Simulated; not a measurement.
# Cr: one candidate structure

Aim: relax Cr from this start, trigonal selenium type (P3_121, No. 152), and see where it ends.

Program: an electronic-structure code. Level of theory: DFT r2SCAN, scalar-relativistic, plane waves, PAW. These are calculated values, not measurements.

## (1) The structure to begin with

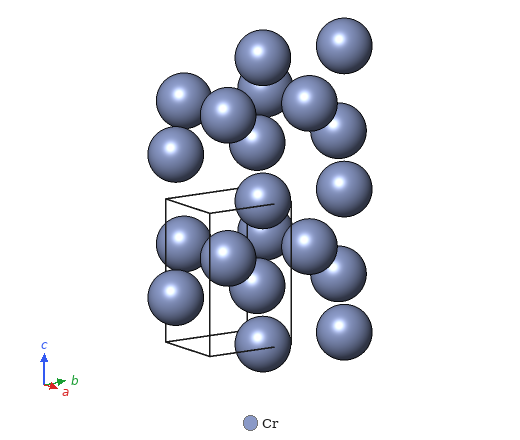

Start, viewed slightly off an axis; chromium light blue. 1×2×2 cells are drawn. Atoms on the faces are drawn again on the opposite ones.

Coordinates:

```
CELL_PARAMETERS angstrom
3.44126 0.00000 0.00000
-1.72063 2.98022 0.00000
0.00000 0.00000 3.90422
ATOMIC_POSITIONS crystal
Cr 0.22540 0.00000 0.33333
Cr 0.00000 0.22540 0.66667
Cr 0.77460 0.77460 0.00000
```

## (2) A first look at the start

input.yaml

```yaml
crystal:
  lattice:
    - [3.4412579625, 0.0, 0.0]
    - [-1.7206289813, 2.9802168165, 0.0]
    - [0.0, 0.0, 3.9042223541]
  atoms:
    - { symbol: Cr, position: [0.2254, 0.0, 0.3333333333], spin: 3.0 }
    - { symbol: Cr, position: [0.0, 0.2254, 0.6666666667], spin: 3.0 }
    - { symbol: Cr, position: [0.7746, 0.7746, 0.0], spin: 3.0 }
basis:
  ecutwfc: 500
kpoints:
  mp_grid: { grid: [6, 6, 6] }
hamiltonian:
  xc: r2scan
scf:
  occupations: { method: gaussian, width: 0.1 }
  lower_state_search: "off"
output:
  forces: true
  stress: true
  eigenvalues: true
  populations: true
magnetization:
  spin_polarized: true
```

What it wrote, shortened:

```text
Warning: RAYON_NUM_THREADS=4 ignored (pool sized by the plan → 4); use --threads N
[...]
Pseudopotentials: kind: paw
Pseudopotential: Cr, paw, valence charge 14, recommended cutoff 500 eV (meta_gga), Cr.paw
Functional definition: r2SCAN
[...]
Crystal: 3 atoms, lattice volume = 40.041 Å³
Basis set: ecut = 500 eV, 1011 PW (Γ), exchange–correlation on 108×108×120 points (64 copies of the dense FFT grid, shifted against one another)
Bands: 31, of which v1, the nominal top of the filled ones, is band 21 counted from 1 (20 counted from 0)
Symmetry: 6 space group operations
Space group: P3121 (ITA 152), of the structure as read, at distance tolerance 3.4e-5 Å
Magnetic group: BNS 152.33 (UNI 1263), of the structure as read, at distance tolerance 3.4e-5 Å
k-points: 34 of 216 (time reversal used)
[...]
Starting moments: Σ|m| = 9 μB on 3 of 3 sites
[...]
WARN: the starting moments were not kept: the SCF closed with an absolute magnetisation of 3.1e-5 μB, where they sum to 9 μB in size (3 sites). That is at most 0.1 of that sum. Measured as dr2_m measures the in/out step, that magnetisation stands 3.0e-10 eV from none, at or under the [...]
Free energy (F): -10141.957281 eV
[...]
E sigma→0 (E₀):  -10141.948640 eV
Entropy (-TS):   -0.017282 eV (-5.761 meV/atom)
Fermi energy:    16.577746 eV
[...]
--- Forces (eV/Å), atoms counted from 1 ---
  atom   1  Cr     4.43791500     0.00000000     0.00000000
  atom   2  Cr    -2.21895750     3.84334713    -0.00000000
  atom   3  Cr    -2.21895750    -3.84334713     0.00000000
[...]
--- Stress (GPa, compression-positive) ---
       11.248608       0.000000      -0.000000
       -0.000000      11.248608      -0.000000
       -0.000000      -0.000000      20.848186
  P = ⅓ Tr σ = 14.4485 GPa (144.485 kbar)
--- Band table (eV; the first three rows and the last of 68) ---
[...]
--- Löwdin populations: 3 sites ---
  site symbol       q [e]    m [muB]
     0     Cr     13.9298    -0.0000
     1     Cr     13.9298    -0.0000
     2     Cr     13.9298    -0.0000
  spilling = 0.005014 (of n_electrons = 42.000000)
```

Wall time 15 s (4 threads of an x86-64 CPU, shared host); peak memory 0.62 GiB.

Site by site:

```tsv
atom	Löwdin electrons
Cr1	13.93
Cr2	13.93
Cr3	13.93
```

The Löwdin counts miss 0.21 of the 42 electrons, which the atomic orbitals do not span, so they are no charges.

Read-out: pressure 14.4 GPa, largest force 4.44 eV/Å, gap on this mesh none (metal). Stress or forces are large, so a loose relaxation on a coarse mesh comes first.

(Continued in part 2 of 3.)
